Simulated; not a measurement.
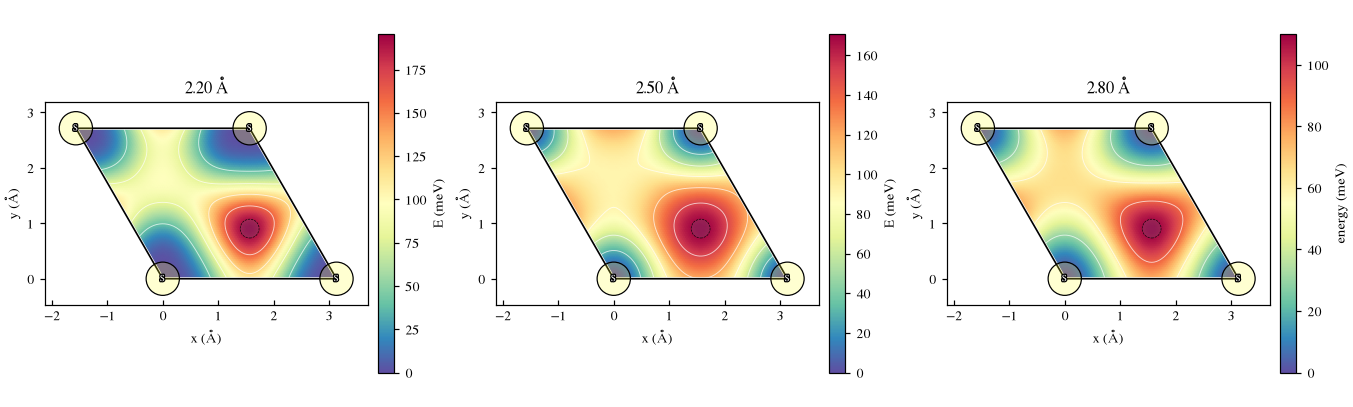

Three maps of one series, each from its own lowest grid point and on its own colour scale; the height changes from map to map. Cu on a two-dimensional sheet of MoS₂ of the 1T type (12 atoms of substrate and one adsorbate in a 2 × 2 cell). Cu is moved over the surface cell at a fixed height above a rigid substrate; the origin of the map has the adsorbate above S5. Places are given modulo a cell vector. The map is drawn in real space over the plane of the surface. The grid has 6 × 6 points. Places are given in fractions of the 1 × 1 surface cell. Energies are in meV, from the lowest grid point. At a fixed height the lowest place need not be the adsorption site. All numbers below come from DFT PBE+D3(BJ), scalar-relativistic, plane waves, PAW. Settings: cutoff 420 eV, k-mesh 6×6×1, gaussian smearing 0.1 eV, spin-polarised.

In the figure: a smooth colour map with a few white contour lines, labelled circles for the atoms of the top layer and small ones for the second layer, the outline of one cell of the plane. Between grid points the surface is interpolated.

The span runs from the lowest to the highest grid point; passes are read from the interpolated surfaces.

| height | lowest grid point | span (meV) | easiest pass (meV) |
| --- | --- | --- | --- |
| 2.20 Å | the top site over a surface S atom | 195 | 93 |
| 2.50 Å | the top site over a surface S atom | 170 | 91 |
| 2.80 Å | the top site over a surface S atom | 110 | 65 |

Question: One more map of the series was computed, for the height 3.10 Å. What do you expect for it?

Answer: The computed span is 58 meV, the smallest of the series. The lowest grid point is the top site over a surface S atom, as for 2.20 Å, 2.50 Å and 2.80 Å. The easiest pass out of the lowest well is about 37 meV.

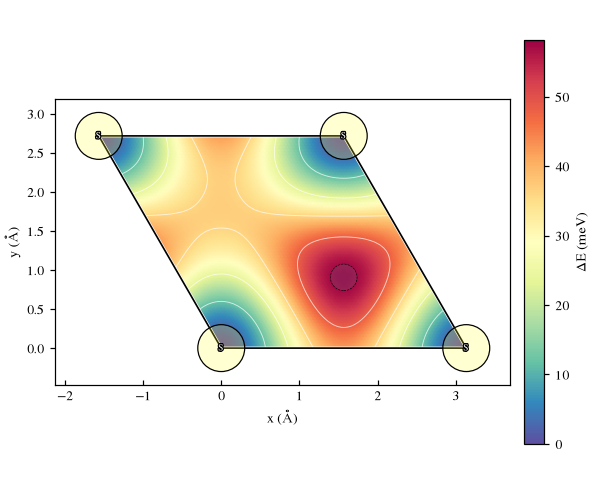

The map for 3.10 Å.

PAW datasets: the set soft_1.

Run times: 4 timed runs behind this (inputs of 13 atoms) took 51 to 63 min of wall time each, on 2 threads of Arm Neoverse N1. Launch command: `dft run input.yaml --threads 2 --pin off --max-ram 6144MiB --backend cpu --events-out ev --progress --plain --runs-dir out`. The hosts were shared with other jobs. The program was a development build.
